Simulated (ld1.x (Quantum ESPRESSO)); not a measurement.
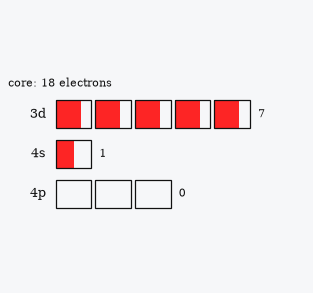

The valence shells of the reference configuration: a box for each of the 2l + 1 orbitals, shaded by the share of the shell that is filled, with the electron count at the right.

# Pseudopotential generation: Fe (part 1 of 2)

- system: iron (Fe, Z = 26), core [Ar], reference valence 3d7 4s1 4p0, valence charge 8.
- method: TM potential, PBE, non-relativistic, made with ld1.x (Quantum ESPRESSO) 7.5

**Key numbers**

- outcome: generated, with a spurious state above the valence levels
- cutoffs needed: 180 Ry and 260 Ry (the cutoffs, on a coarse ladder, from which the occupation-weighted sum of valence levels, in a spherical-Bessel basis at the reference potential, stays within 10 and 1 mRy of its value at 400 Ry); ghost states and empty shells don't enter this sum
- ghost test: no ghost state below the valence levels in the s, p, d, f channels (spherical-Bessel basis up to 400 Ry, 20 bohr box)
- largest excitation error: -340 meV (all-electron minus pseudo) for 3d5 4s0 4p0, out of 7 test configurations
- clearest signs, in the scattering phases, of states that the all-electron atom lacks: s near 1.2 Ry
- range over which the phases arctan(r u′/u) at the test radius agree within 0.05 rad (a looser test near the poles than one of phase shifts): s: up to about 0.5 Ry; p: up to about 1.0 Ry; d: up to about 2.2 Ry
- hardware: 1 CPU thread, shared host
- wall time: 1.2 s

**Notes**

The Bessel test looks below the valence levels only. The scattering phases show an s state near 1.2 Ry, 1.5 Ry above the channel's reference energy, that the all-electron atom lacks, which is too close to the valence region for the potential to be used. An excitation error of 340 meV in its own tests makes this a poorly transferable potential.

**Input file**
```
 &input
   title='Fe', zed=26., rel=0, dft='PBE', iswitch=3,
   config='[Ar] 3d7 4s1 4p0',
   nld=3, rlderiv=4.25, eminld=-2.0, emaxld=5.0, deld=0.02
 /
 &inputp
   pseudotype=2, tm=.true., lloc=-1, rcloc=1.95,
   nlcc=.false.,
   file_pseudopw='Fe.UPF', file_wfcaegen='ae.wfc', file_wfcncgen='nc.wfc', file_beta='beta', file_chi='chi'
 /
3
4S  1  0   1.00   0.00  1.90  1.90  0.0
4P  2  1   0.00   0.00  3.92  3.92  0.0
3D  3  2   7.00   0.00  1.05  1.05  0.0
 &test
   configts(1)='3d7 4s1 4p0'
 /
```

**Input of the test run**
```
 &input
   title='Fe', zed=26., rel=0, dft='PBE', iswitch=2,
   config='[Ar] 3d7 4s1 4p0'
 /
 &test
   file_pseudo='Fe.UPF', nconf=8,
   configts(1)='3d7 4s1 4p0',
   configts(2)='3d6 4s2 4p0',
   configts(3)='3d6 4s1 4p0',
   configts(4)='3d6 4s0 4p0',
   configts(5)='3d5 4s2 4p1',
   configts(6)='3d5 4s0 4p0',
   configts(7)='3d5 4s2 4p0',
   configts(8)='3d6 4s1 4p1'
 /
```

Launched with:
```bash
ld1.x < Fe.in > Fe.out
```

**Output**
```
     Program LD1 v.7.5
     --------------------------- All-electron run ----------------------------

     Fe

     atomic number is 26.00
     dft =PBE   lsd =0 sic =0 latt =0  beta=0.20 tr2=1.0E-14
     Exchange-correlation= PBE
                           (   1   4   3   4   0   0   0)
     mesh =1191 r(mesh) = 101.18024 a.u. xmin = -7.00 dx = 0.01250
     1 Ry =  13.60569312 eV

     n l     nl                  e(Ry)          e(Ha)          e(eV)
     1 0     1S 1( 2.00)      -509.2391      -254.6196     -6928.5515
     2 0     2S 1( 2.00)       -58.8759       -29.4380      -801.0478
     2 1     2P 1( 6.00)       -50.7584       -25.3792      -690.6032
     3 0     3S 1( 2.00)        -6.4139        -3.2069       -87.2653
     3 1     3P 1( 6.00)        -4.0486        -2.0243       -55.0837
     3 2     3D 1( 7.00)        -0.2888        -0.1444        -3.9296
     4 0     4S 1( 1.00)        -0.3038        -0.1519        -4.1334
     4 1     4P 1( 0.00)        -0.0638        -0.0319        -0.8679

     final scf error:  7.9E-15 reached in  30 iterations

     Etot =   -2526.673791 Ry,   -1263.336896 Ha,  -34377.148225 eV

     Ekin =    2524.653255 Ry,    1262.326627 Ha,   34349.657424 eV
     Encl =   -6020.099026 Ry,   -3010.049513 Ha,  -81907.619918 eV
     Eh   =    1079.393520 Ry,     539.696760 Ha,   14685.896994 eV
     Exc  =    -110.621540 Ry,     -55.310770 Ha,   -1505.082725 eV

     normalization and overlap integrals

     s(1S/1S) =  1.000000  <r> =   0.0591  <r2> =    0.0047  r(max) =   0.0389
     s(2S/2S) =  1.000000  <r> =   0.2700  <r2> =    0.0860  r(max) =   0.2241
     s(2P/2P) =  1.000000  <r> =   0.2367  <r2> =    0.0688  r(max) =   0.1812
     s(3S/3S) =  1.000000  <r> =   0.8235  <r2> =    0.7839  r(max) =   0.7078
     s(3P/3P) =  1.000000  <r> =   0.8687  <r2> =    0.8927  r(max) =   0.7167
     s(3D/3D) =  1.000000  <r> =   1.2648  <r2> =    2.2970  r(max) =   0.7167
     s(4S/4S) =  1.000000  <r> =   3.2559  <r2> =   12.4622  r(max) =   2.5649
     s(4P/4P) =  1.000000  <r> =   5.2121  <r2> =   33.1702  r(max) =   3.8263

     ------------------------ End of All-electron run ------------------------

     --------------------- Generating NC pseudopotential ---------------------

      Generating local potential from pseudized AE potential:
      Matching radius rcloc =   1.9500

      Local pseudo, rcloc= 1.948 Estimated cut-off energy=     6.50 Ry

      Wfc   4S  rcut= 1.900  Using Troullier-Martins method

      Wfc   4P  rcut= 3.923  Using Troullier-Martins method

      Wfc   3D  rcut= 1.043  Using Troullier-Martins method

     ------------------- End of pseudopotential generation -------------------

     --------------------------- All-electron run ----------------------------

     Fe

     atomic number is 26.00
     dft =PBE   lsd =0 sic =0 latt =0  beta=0.20 tr2=1.0E-14
     Exchange-correlation= PBE
                           (   1   4   3   4   0   0   0)
     mesh =1191 r(mesh) = 101.18024 a.u. xmin = -7.00 dx = 0.01250
     1 Ry =  13.60569312 eV

     n l     nl                  e(Ry)          e(Ha)          e(eV)
     1 0     1S 1( 2.00)      -509.2391      -254.6196     -6928.5515
     2 0     2S 1( 2.00)       -58.8759       -29.4380      -801.0478
     2 1     2P 1( 6.00)       -50.7584       -25.3792      -690.6032
     3 0     3S 1( 2.00)        -6.4139        -3.2069       -87.2653
     3 1     3P 1( 6.00)        -4.0486        -2.0243       -55.0837
     3 2     3D 1( 7.00)        -0.2888        -0.1444        -3.9296
     4 0     4S 1( 1.00)        -0.3038        -0.1519        -4.1334
     4 1     4P 1( 0.00)        -0.0638        -0.0319        -0.8679

     final scf error:  7.9E-15 reached in  30 iterations

     Etot =   -2526.673791 Ry,   -1263.336896 Ha,  -34377.148225 eV

     Ekin =    2524.653255 Ry,    1262.326627 Ha,   34349.657424 eV
     Encl =   -6020.099026 Ry,   -3010.049513 Ha,  -81907.619918 eV
     Eh   =    1079.393520 Ry,     539.696760 Ha,   14685.896994 eV
     Exc  =    -110.621540 Ry,     -55.310770 Ha,   -1505.082725 eV

     normalization and overlap integrals

     s(1S/1S) =  1.000000  <r> =   0.0591  <r2> =    0.0047  r(max) =   0.0389
     s(2S/2S) =  1.000000  <r> =   0.2700  <r2> =    0.0860  r(max) =   0.2241
     s(2P/2P) =  1.000000  <r> =   0.2367  <r2> =    0.0688  r(max) =   0.1812
     s(3S/3S) =  1.000000  <r> =   0.8235  <r2> =    0.7839  r(max) =   0.7078
     s(3P/3P) =  1.000000  <r> =   0.8687  <r2> =    0.8927  r(max) =   0.7167
     s(3D/3D) =  1.000000  <r> =   1.2648  <r2> =    2.2970  r(max) =   0.7167
     s(4S/4S) =  1.000000  <r> =   3.2559  <r2> =   12.4622  r(max) =   2.5649
     s(4P/4P) =  1.000000  <r> =   5.2121  <r2> =   33.1702  r(max) =   3.8263

     ------------------------ End of All-electron run ------------------------

     Computing logarithmic derivative in   4.25533
     Computing logarithmic derivative in   4.25533
     Computing the partial wave expansion
     R is outside the sphere for l=    0 j= 0.00
     R is outside the sphere for l=    1 j= 0.00
     R is outside the sphere for l=    2 j= 0.00

     ---------------------- Testing the pseudopotential ----------------------

     Fe

     atomic number is 26.00   valence charge is  8.00
     dft =PBE   lsd =0 sic =0 latt =0  beta=0.20 tr2=1.0E-14
     mesh =1191 r(mesh) = 101.18024 xmin = -7.00 dx = 0.01250

     n l     nl             e AE (Ry)        e PS (Ry)    De AE-PS (Ry)
     3 2     3D   1( 7.00)       -0.28882       -0.28882       -0.00000
     1 0     4S   1( 1.00)       -0.30380       -0.30380       -0.00000
     2 1     4P   1( 0.00)       -0.06379       -0.06379        0.00000

     eps = 8.8E-15  iter = 12

     Etot =   -2526.673791 Ry,   -1263.336896 Ha,  -34377.148225 eV
     Etotps =   -42.208377 Ry,     -21.104189 Ha,    -574.274227 eV

     Ekin =      82.383976 Ry,      41.191988 Ha,    1120.891089 eV
     Encl =    -103.083486 Ry,     -51.541743 Ha,   -1402.522279 eV
     Ehrt =      42.388735 Ry,      21.194367 Ha,     576.728118 eV
     Ecxc =      -8.526635 Ry,      -4.263318 Ha,    -116.010781 eV
     Epseu=     -55.370966 Ry,     -27.685483 Ha,    -753.360373 eV

     ---------------------- End of pseudopotential test ----------------------
```

**Output of the test run (extracts)**
```
     ---------------------- Testing the pseudopotential ----------------------

     Fe

     atomic number is 26.00   valence charge is  8.00
     dft =PBE   lsd =0 sic =0 latt =0  beta=0.20 tr2=1.0E-14
     mesh =1191 r(mesh) = 101.18024 xmin = -7.00 dx = 0.01250

     n l     nl             e AE (Ry)        e PS (Ry)    De AE-PS (Ry)
     3 2     3D   1( 7.00)       -0.28882       -0.28882       -0.00000
     1 0     4S   1( 1.00)       -0.30380       -0.30380       -0.00000
     2 1     4P   1( 0.00)       -0.06379       -0.06379        0.00000

     eps = 7.1E-15  iter = 15

     Etot =   -2526.673791 Ry,   -1263.336896 Ha,  -34377.148228 eV
     Etotps =   -42.208377 Ry,     -21.104189 Ha,    -574.274227 eV

     Ekin =      82.383975 Ry,      41.191988 Ha,    1120.891089 eV
     Encl =    -103.083486 Ry,     -51.541743 Ha,   -1402.522280 eV
     Ehrt =      42.388735 Ry,      21.194367 Ha,     576.728118 eV
     Ecxc =      -8.526635 Ry,      -4.263318 Ha,    -116.010781 eV
     Epseu=     -55.370966 Ry,     -27.685483 Ha,    -753.360373 eV

     ---------------------- End of pseudopotential test ----------------------

     ---------------------- Testing the pseudopotential ----------------------

     Fe

     atomic number is 26.00   valence charge is  8.00
     dft =PBE   lsd =0 sic =0 latt =0  beta=0.20 tr2=1.0E-14
     mesh =1191 r(mesh) = 101.18024 xmin = -7.00 dx = 0.01250

     n l     nl             e AE (Ry)        e PS (Ry)    De AE-PS (Ry)
     3 2     3D   1( 6.00)       -0.57150       -0.58197        0.01047  !
     1 0     4S   1( 2.00)       -0.38225       -0.37871       -0.00354
     2 1     4P   1( 0.00)       -0.09936       -0.09727       -0.00209

     eps = 6.2E-15  iter = 26

     Etot =   -2526.593901 Ry,   -1263.296950 Ha,  -34376.061257 eV
     Etotps =   -42.121731 Ry,     -21.060866 Ha,    -573.095352 eV
     dEtot_ae =       0.079891 Ry
     dEtot_ps =       0.086646 Ry,   Delta E=      -0.006755 Ry

     Ekin =      78.252647 Ry,      39.126323 Ha,    1064.681498 eV
     Encl =    -100.081964 Ry,     -50.040982 Ha,   -1361.684483 eV
     Ehrt =      40.270075 Ry,      20.135038 Ha,     547.902288 eV
     Ecxc =      -8.166884 Ry,      -4.083442 Ha,    -111.116118 eV
     Epseu=     -52.395606 Ry,     -26.197803 Ha,    -712.878537 eV

     ---------------------- End of pseudopotential test ----------------------

     ---------------------- Testing the pseudopotential ----------------------

     Fe

     atomic number is 26.00   valence charge is  8.00
     dft =PBE   lsd =0 sic =0 latt =0  beta=0.20 tr2=1.0E-14
     mesh =1191 r(mesh) = 101.18024 xmin = -7.00 dx = 0.01250

     n l     nl             e AE (Ry)        e PS (Ry)    De AE-PS (Ry)
     3 2     3D   1( 6.00)       -1.18877       -1.19364        0.00487
     1 0     4S   1( 1.00)       -0.89360       -0.88855       -0.00505  !
     2 1     4P   1( 0.00)       -0.53831       -0.53524       -0.00307

     eps = 3.2E-15  iter = 25

     Etot =   -2525.961846 Ry,   -1262.980923 Ha,  -34367.461720 eV
     Etotps =   -41.493952 Ry,     -20.746976 Ha,    -564.553973 eV
     dEtot_ae =       0.711945 Ry
     dEtot_ps =       0.714426 Ry,   Delta E=      -0.002480 Ry

     Ekin =      79.034685 Ry,      39.517342 Ha,    1075.321669 eV
     Encl =     -95.156485 Ry,     -47.578243 Ha,   -1294.669937 eV
     Ehrt =      35.728692 Ry,      17.864346 Ha,     486.113620 eV
     Ecxc =      -7.810508 Ry,      -3.905254 Ha,    -106.267377 eV
     Epseu=     -53.290335 Ry,     -26.645168 Ha,    -725.051949 eV

     ---------------------- End of pseudopotential test ----------------------

     ---------------------- Testing the pseudopotential ----------------------

     Fe

     atomic number is 26.00   valence charge is  8.00
     dft =PBE   lsd =0 sic =0 latt =0  beta=0.20 tr2=1.0E-14
     mesh =1191 r(mesh) = 101.18024 xmin = -7.00 dx = 0.01250

     n l     nl             e AE (Ry)        e PS (Ry)    De AE-PS (Ry)
     3 2     3D   1( 6.00)       -1.90254       -1.90911        0.00657  !
     1 0     4S   1( 0.00)       -1.46590       -1.46001       -0.00590  !
     2 1     4P   1( 0.00)       -1.04575       -1.04425       -0.00150

     eps = 9.9E-15  iter = 10

     Etot =   -2524.786361 Ry,   -1262.393181 Ha,  -34351.468434 eV
     Etotps =   -40.324386 Ry,     -20.162193 Ha,    -548.641219 eV
     dEtot_ae =       1.887430 Ry
     dEtot_ps =       1.883991 Ry,   Delta E=       0.003439 Ry

     Ekin =      80.354449 Ry,      40.177225 Ha,    1093.277975 eV
     Encl =     -89.301333 Ry,     -44.650667 Ha,   -1215.006532 eV
     Ehrt =      31.043167 Ry,      15.521584 Ha,     422.363804 eV
     Ecxc =      -7.440459 Ry,      -3.720229 Ha,    -101.232599 eV
     Epseu=     -54.980210 Ry,     -27.490105 Ha,    -748.043868 eV

     ---------------------- End of pseudopotential test ----------------------

     ---------------------- Testing the pseudopotential ----------------------

     Fe

     atomic number is 26.00   valence charge is  8.00
     dft =PBE   lsd =0 sic =0 latt =0  beta=0.20 tr2=1.0E-14
     mesh =1191 r(mesh) = 101.18024 xmin = -7.00 dx = 0.01250

     n l     nl             e AE (Ry)        e PS (Ry)    De AE-PS (Ry)
     3 2     3D   1( 5.00)       -1.06435       -1.04932       -0.01503  !
     1 0     4S   1( 2.00)       -0.54165       -0.53318       -0.00847  !
     2 1     4P   1( 1.00)       -0.19474       -0.18524       -0.00950  !

     eps = 7.1E-15  iter = 27

     Etot =   -2525.928974 Ry,   -1262.964487 Ha,  -34367.014476 eV
     Etotps =   -41.446532 Ry,     -20.723266 Ha,    -563.908793 eV
     dEtot_ae =       0.744817 Ry
     dEtot_ps =       0.761845 Ry,   Delta E=      -0.017028 Ry

     Ekin =      71.655273 Ry,      35.827637 Ha,     974.919659 eV
     Encl =     -95.634933 Ry,     -47.817467 Ha,   -1301.179551 eV
     Ehrt =      37.189761 Ry,      18.594881 Ha,     505.992479 eV
     Ecxc =      -7.651025 Ry,      -3.825513 Ha,    -104.097499 eV
     Epseu=     -47.005608 Ry,     -23.502804 Ha,    -639.543881 eV

     ---------------------- End of pseudopotential test ----------------------
```

(Continued in part 2.)
